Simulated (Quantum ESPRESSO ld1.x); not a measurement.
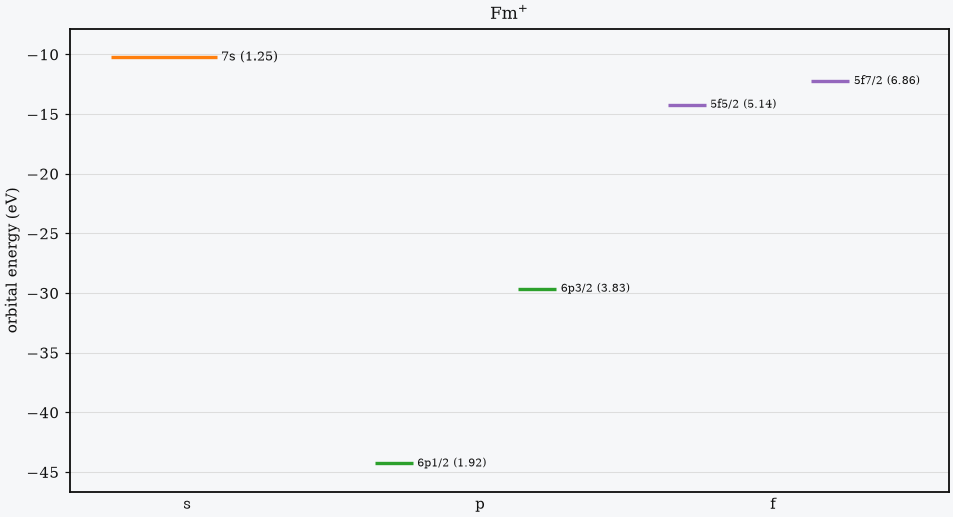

Figure 1. The outer levels are drawn (occupations in brackets, the lower j at the left of each column). The highest occupied level is 7s at −10.2 eV. From the top down the occupied levels run 7s (−10.2 eV), 5f7/2 (−12.2 eV), 5f5/2 (−14.2 eV), 6p3/2 (−29.6 eV), 6p1/2 (−44.3 eV). Spin-orbit splittings: 5f 1.98 eV, 6p 14.6 eV.

**Fm⁺: atomic calculation**

The Fm⁺ ion in the configuration [Xe] 4f14 5d10 5f12 6s2 6p5.75 7s1.25 (open shells shared over both j by 2j + 1). Computed at this level: Dirac Kohn-Sham, relativistic LDA (MacDonald-Vosko exchange, VWN5 correlation), spin-unpolarised, spherical densities, point nucleus (Quantum ESPRESSO ld1.x 7.5).

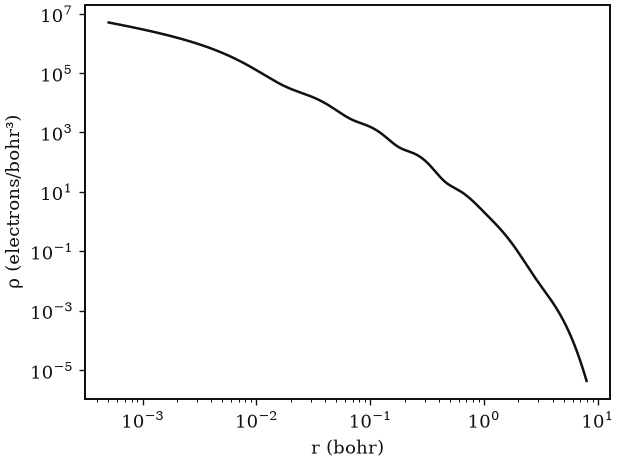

Figure 2. The electron density ρ(r) on a logarithmic scale. The density falls from 5.0×10⁶ electrons/bohr³ at the inner end (r = 0.00050 bohr) to 0.001 at r = 4.46 bohr, a common measure of the size of an atom or ion. The highest occupied orbital, 7s (⟨r⟩ = 3.42 bohr, −10.2 eV), is also the most diffuse and sets the fall-off far out: over the last part drawn ln ρ falls by 1.6 per bohr, against 2√(−2ε) = 1.7 for the pure exponential. The steps in the slope mark the shells; the radial density has its minima at 0.016, 0.066 and 0.18 bohr.

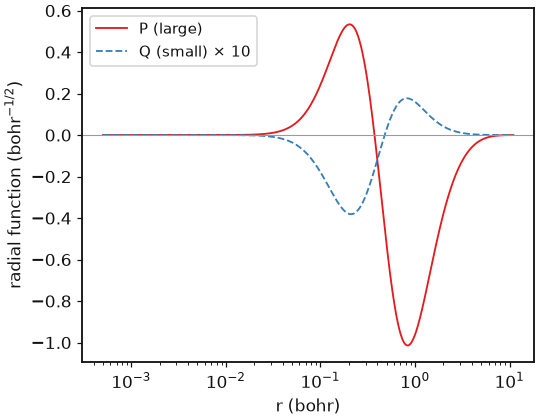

Figure 3. The large and small radial components of the 5f7/2 spinor. The spinor has κ = −4: the large component has l = 3 and 1 radial node (r = 0.373 bohr), the small one has l = 4. The small component carries 0.049 % of the norm; ⟨r⟩ = 1.14 bohr and the eigenvalue is −12.2 eV.

These pictures come from the run below.

## The input
```
 &input
    zed=100.0,
    iswitch=1,
    rel=2,
    dft='RXC-VWN',
    config='[Hg] 5f12 6p5.75 7s1.25',
    rel_dist='average',
    verbosity='high',
    lsmall=.true.,
    prefix='ld1',
    max_out_wfc=37,
    file_charge='ld1.rho',
 /
```

## Log
```
     Program LD1 v.7.5 starts

     --------------------------- All-electron run ----------------------------

     dirac relativistic calculation

     atomic number is100.00
     dft =RXC-VWN   lsd =0 sic =0 latt =0  beta=0.20 tr2=1.0E-14
     Exchange-correlation= RXC-VWN
                           (   3   2   0   0   0   0   0)
     mesh =2153 r(mesh) = 100.56757 a.u. xmin = -8.00 dx = 0.00800
     1 Ry =  13.60569312 eV, c = 137.03599908

     n l j   nl                  e(Ry)          e(Ha)          e(eV)
     Spin orbit split results
     1 0 0.5 1S 1( 2.00)  -10391.635491350   -5195.817745675-141385.4035413
     2 0 0.5 2S 1( 2.00)   -2006.805780850   -1003.402890425 -27303.9836117
     2 1 0.5 2P 1( 2.00)   -1939.078891750    -969.539445875 -26382.5123424
     2 1 1.5 2P 1( 4.00)   -1516.106075263    -758.053037631 -20627.6740019
     3 0 0.5 3S 1( 2.00)    -520.354200211    -260.177100106  -7079.7795633
     3 1 0.5 3P 1( 2.00)    -489.871955928    -244.935977964  -6665.0475019
     3 1 1.5 3P 1( 4.00)    -390.117569335    -195.058784667  -5307.8199303
     4 0 0.5 4S 1( 2.00)    -139.060329958     -69.530164979  -1892.0121750
     4 1 0.5 4P 1( 2.00)    -125.040543881     -62.520271941  -1701.2632680
     4 1 1.5 4P 1( 4.00)     -97.917130234     -48.958565117  -1332.2304254
     3 2 1.5 3D 1( 4.00)    -344.105131492    -172.052565746  -4681.7888211
     3 2 2.5 3D 1( 6.00)    -324.835612620    -162.417806310  -4419.6136607
     5 0 0.5 5S 1( 2.00)     -32.359940242     -16.179970121   -440.2794164
     5 1 0.5 5P 1( 2.00)     -26.583710634     -13.291855317   -361.6898090
     5 1 1.5 5P 1( 4.00)     -19.509826297      -9.754913148   -265.4447095
     4 2 1.5 4D 1( 4.00)     -76.288008710     -38.144004355  -1037.9512355
     4 2 2.5 4D 1( 6.00)     -71.450914084     -35.725457042   -972.1392104
     6 0 0.5 6S 1( 2.00)      -4.961673393      -2.480836697    -67.5070056
     5 2 1.5 5D 1( 4.00)     -11.185102772      -5.592551386   -152.1810759
     5 2 2.5 5D 1( 6.00)     -10.135594323      -5.067797162   -137.9017860
     4 3 2.5 4F 1( 6.00)     -42.791516327     -21.395758163   -582.2082394
     4 3 3.5 4F 1( 8.00)     -41.441642584     -20.720821292   -563.8422715
     5 3 2.5 5F 1( 5.14)      -1.044088584      -0.522044292    -14.2055489
     5 3 3.5 5F 1( 6.86)      -0.898686755      -0.449343378    -12.2272562
     6 1 0.5 6P 1( 1.92)      -3.253921953      -1.626960976    -44.2718635
     6 1 1.5 6P 1( 3.83)      -2.177598478      -1.088799239    -29.6277366
     7 0 0.5 7S 1( 1.25)      -0.751586656      -0.375793328    -10.2258574
     Averaged results
     1 0     1S 1( 2.00)  -10391.635491350   -5195.817745675-141385.4035413
     2 0     2S 1( 2.00)   -2006.805780850   -1003.402890425 -27303.9836117
     2 1     2P 1( 6.00)   -1657.097014092    -828.548507046 -22545.9534488
     3 0     3S 1( 2.00)    -520.354200211    -260.177100106  -7079.7795633
     3 1     3P 1( 6.00)    -423.369031533    -211.684515766  -5760.2291208
     4 0     4S 1( 2.00)    -139.060329958     -69.530164979  -1892.0121750
     4 1     4P 1( 6.00)    -106.958268116     -53.479134058  -1455.2413730
     3 2     3D 1(10.00)    -332.543420169    -166.271710085  -4524.4837249
     5 0     5S 1( 2.00)     -32.359940242     -16.179970121   -440.2794164
     5 1     5P 1( 6.00)     -21.867787743     -10.933893871   -297.5264093
     4 2     4D 1(10.00)     -73.385751934     -36.692875967   -998.4640204
     6 0     6S 1( 2.00)      -4.961673393      -2.480836697    -67.5070056
     5 2     5D 1(10.00)     -10.555397703      -5.277698851   -143.6135019
     4 3     4F 1(14.00)     -42.020159903     -21.010079951   -571.7134006
     5 3     5F 1(12.00)      -0.961001825      -0.480500912    -13.0750959
     6 1     6P 1( 5.75)      -2.536372970      -1.268186485    -34.5091123
     7 0     7S 1( 1.25)      -0.751586656      -0.375793328    -10.2258574

     final scf error:  2.9E-15 reached in  31 iterations

     Etot =  -69624.289928 Ry,  -34812.144964 Ha, -947286.722672 eV

     Ekin =   89801.440820 Ry,   44900.720410 Ha, 1221810.845803 eV
     Encl = -184147.646195 Ry,  -92073.823097 Ha,-2505456.363444 eV
     Eh   =   25621.281179 Ry,   12810.640589 Ha,  348595.289133 eV
     Exc  =    -899.365733 Ry,    -449.682866 Ha,  -12236.494164 eV

     normalization and overlap integrals

     s(1S/1S) =  1.000000  <r> =   0.0120  <r2> =    0.0002  r(max) =   0.0069
     LC norm =  0.84518326 + SC norm =  0.15481674 =  1.00000000
     s(1S/2S) = -0.000000
     s(1S/3S) = -0.000000
     s(1S/4S) = -0.000000
     s(1S/5S) = -0.000000
     s(1S/6S) = -0.000000
     s(1S/7S) = -0.000000
     s(2S/2S) =  1.000000  <r> =   0.0496  <r2> =    0.0030  r(max) =   0.0425
     LC norm =  0.96287453 + SC norm =  0.03712547 =  1.00000000
     s(2S/3S) = -0.000000
     s(2S/4S) = -0.000000
     s(2S/5S) =  0.000000
     s(2S/6S) = -0.000000
     s(2S/7S) = -0.000000
     s(2P/2P) =  1.000000  <r> =   0.0397  <r2> =    0.0020  r(max) =   0.0304
     LC norm =  0.96279810 + SC norm =  0.03720190 =  1.00000000
     s(2P/3P) =  0.000000
     s(2P/4P) =  0.000000
     s(2P/5P) =  0.000000
     s(2P/6P) =  0.000000
     s(2P/2P) =  1.000000  <r> =   0.0511  <r2> =    0.0032  r(max) =   0.0396
     LC norm =  0.96970235 + SC norm =  0.03029765 =  1.00000000
     s(2P/3P) =  0.000000
     s(2P/4P) =  0.000000
     s(2P/5P) =  0.000000
     s(2P/6P) =  0.000000
     s(3S/3S) =  1.000000  <r> =   0.1298  <r2> =    0.0194  r(max) =   0.1213
     LC norm =  0.98710316 + SC norm =  0.01289684 =  1.00000000
     s(3S/4S) =  0.000000
     s(3S/5S) =  0.000000
     s(3S/6S) =  0.000000
     s(3S/7S) =  0.000000
     s(3P/3P) =  1.000000  <r> =   0.1213  <r2> =    0.0173  r(max) =   0.1120
     LC norm =  0.98715535 + SC norm =  0.01284465 =  1.00000000
     s(3P/4P) =  0.000000
     s(3P/5P) =  0.000000
     s(3P/6P) =  0.000000
     s(3P/3P) =  1.000000  <r> =   0.1416  <r2> =    0.0233  r(max) =   0.1314
     LC norm =  0.98920987 + SC norm =  0.01079013 =  1.00000000
     s(3P/4P) =  0.000000
     s(3P/5P) =  0.000000
     s(3P/6P) =  0.000000
     s(4S/4S) =  1.000000  <r> =   0.2799  <r2> =    0.0886  r(max) =   0.2679
     LC norm =  0.99516072 + SC norm =  0.00483928 =  1.00000000
     s(4S/5S) =  0.000000
     s(4S/6S) =  0.000000
     s(4S/7S) =  0.000000
     s(4P/4P) =  1.000000  <r> =   0.2769  <r2> =    0.0875  r(max) =   0.2636
     LC norm =  0.99526909 + SC norm =  0.00473091 =  1.00000000
     s(4P/5P) =  0.000000
     s(4P/6P) =  0.000000
     s(4P/4P) =  1.000000  <r> =   0.3157  <r2> =    0.1132  r(max) =   0.2996
     LC norm =  0.99606746 + SC norm =  0.00393254 =  1.00000000
     s(4P/5P) =  0.000000
     s(4P/6P) =  0.000000
     s(3D/3D) =  1.000000  <r> =   0.1214  <r2> =    0.0173  r(max) =   0.1001
     LC norm =  0.98929538 + SC norm =  0.01070462 =  1.00000000
     s(3D/4D) =  0.000000
     s(3D/5D) =  0.000000
     s(3D/3D) =  1.000000  <r> =   0.1272  <r2> =    0.0189  r(max) =   0.1051
     LC norm =  0.98977825 + SC norm =  0.01022175 =  1.00000000
     s(3D/4D) =  0.000000
     s(3D/5D) = -0.000000
     s(5S/5S) =  1.000000  <r> =   0.5680  <r2> =    0.3611  r(max) =   0.5460
     LC norm =  0.99830961 + SC norm =  0.00169039 =  1.00000000
     s(5S/6S) =  0.000000
     s(5S/7S) =  0.000000
     s(5P/5P) =  1.000000  <r> =   0.5853  <r2> =    0.3852  r(max) =   0.5548
     LC norm =  0.99841732 + SC norm =  0.00158268 =  1.00000000
     s(5P/6P) =  0.000000
     s(5P/5P) =  1.000000  <r> =   0.6670  <r2> =    0.4999  r(max) =   0.6305
     LC norm =  0.99872185 + SC norm =  0.00127815 =  1.00000000
     s(5P/6P) =  0.000000
     s(4D/4D) =  1.000000  <r> =   0.3090  <r2> =    0.1100  r(max) =   0.2879
     LC norm =  0.99627565 + SC norm =  0.00372435 =  1.00000000
     s(4D/5D) =  0.000000
     s(4D/4D) =  1.000000  <r> =   0.3201  <r2> =    0.1178  r(max) =   0.2973
     LC norm =  0.99645811 + SC norm =  0.00354189 =  1.00000000
     s(4D/5D) = -0.000000
     s(6S/6S) =  1.000000  <r> =   1.2564  <r2> =    1.7664  r(max) =   1.1398
     LC norm =  0.99959555 + SC norm =  0.00040445 =  1.00000000
     s(6S/7S) =  0.000000
     s(5D/5D) =  1.000000  <r> =   0.7287  <r2> =    0.6036  r(max) =   0.6669
     LC norm =  0.99894010 + SC norm =  0.00105990 =  1.00000000
     s(5D/5D) =  1.000000  <r> =   0.7568  <r2> =    0.6511  r(max) =   0.6885
     LC norm =  0.99900764 + SC norm =  0.00099236 =  1.00000000
     s(4F/4F) =  1.000000  <r> =   0.3024  <r2> =    0.1063  r(max) =   0.2473
     LC norm =  0.99679414 + SC norm =  0.00320586 =  1.00000000
     s(4F/5F) =  0.000000
     s(4F/4F) =  1.000000  <r> =   0.3077  <r2> =    0.1099  r(max) =   0.2513
     LC norm =  0.99686947 + SC norm =  0.00313053 =  1.00000000
     s(4F/5F) = -0.000000
     s(5F/5F) =  1.000000  <r> =   1.0916  <r2> =    1.4758  r(max) =   0.8211
     LC norm =  0.99947490 + SC norm =  0.00052510 =  1.00000000
     s(5F/5F) =  1.000000  <r> =   1.1356  <r2> =    1.6128  r(max) =   0.8343
     LC norm =  0.99950555 + SC norm =  0.00049445 =  1.00000000
     s(6P/6P) =  1.000000  <r> =   1.4023  <r2> =    2.2174  r(max) =   1.2446
     LC norm =  0.99967870 + SC norm =  0.00032130 =  1.00000000
     s(6P/6P) =  1.000000  <r> =   1.6860  <r2> =    3.2155  r(max) =   1.4606
     LC norm =  0.99978077 + SC norm =  0.00021923 =  1.00000000
     s(7S/7S) =  1.000000  <r> =   3.4185  <r2> =   13.1102  r(max) =   2.9767
     LC norm =  0.99994971 + SC norm =  0.00005029 =  1.00000000

     LC charge = 98.07615860 + SC charge =  0.92384140 = 99.00000000

     ------------------------ End of All-electron run ------------------------
```

## Orbitals

| orbital | occupation | energy (eV) | ⟨r⟩ (bohr) | outer maximum (bohr) |
| --- | --- | --- | --- | --- |
| 1s | 2 | −141385.4 | 0.01203 | 0.00690 |
| 2s | 2 | −27304.0 | 0.04963 | 0.0425 |
| 2p1/2 | 2 | −26382.5 | 0.03973 | 0.0304 |
| 2p3/2 | 4 | −20627.7 | 0.05106 | 0.0396 |
| 3s | 2 | −7079.8 | 0.1298 | 0.121 |
| 3p1/2 | 2 | −6665.0 | 0.1213 | 0.112 |
| 3p3/2 | 4 | −5307.8 | 0.1416 | 0.131 |
| 3d3/2 | 4 | −4681.8 | 0.1214 | 0.100 |
| 3d5/2 | 6 | −4419.6 | 0.1272 | 0.105 |
| 4s | 2 | −1892.0 | 0.2799 | 0.268 |
| 4p1/2 | 2 | −1701.3 | 0.2769 | 0.264 |
| 4p3/2 | 4 | −1332.2 | 0.3157 | 0.300 |
| 4d3/2 | 4 | −1038.0 | 0.3090 | 0.288 |
| 4d5/2 | 6 | −972.139 | 0.3201 | 0.297 |
| 4f5/2 | 6 | −582.208 | 0.3024 | 0.247 |
| 4f7/2 | 8 | −563.842 | 0.3077 | 0.251 |
| 5s | 2 | −440.279 | 0.5680 | 0.546 |
| 5p1/2 | 2 | −361.690 | 0.5853 | 0.555 |
| 5p3/2 | 4 | −265.445 | 0.6670 | 0.630 |
| 5d3/2 | 4 | −152.181 | 0.7287 | 0.667 |
| 5d5/2 | 6 | −137.902 | 0.7568 | 0.689 |
| 6s | 2 | −67.507 | 1.256 | 1.14 |
| 6p1/2 | 1.917 | −44.272 | 1.402 | 1.24 |
| 6p3/2 | 3.833 | −29.628 | 1.686 | 1.46 |
| 5f5/2 | 5.143 | −14.206 | 1.092 | 0.821 |
| 5f7/2 | 6.857 | −12.227 | 1.136 | 0.834 |
| 7s | 1.25 | −10.226 | 3.418 | 2.98 |

## Key numbers

- outcome: converged
- total energy: −34812.1450 hartree
- kinetic energy: 44900.7204 hartree
- electron–nucleus energy: −92073.8231 hartree
- Hartree energy: 12810.6406 hartree
- exchange–correlation energy: −449.682866 hartree
- radius at density 0.001 e/bohr³: 4.46 bohr
- SCF iterations: 31
- hardware: 1 CPU thread, shared host
- wall time: 1.1 s
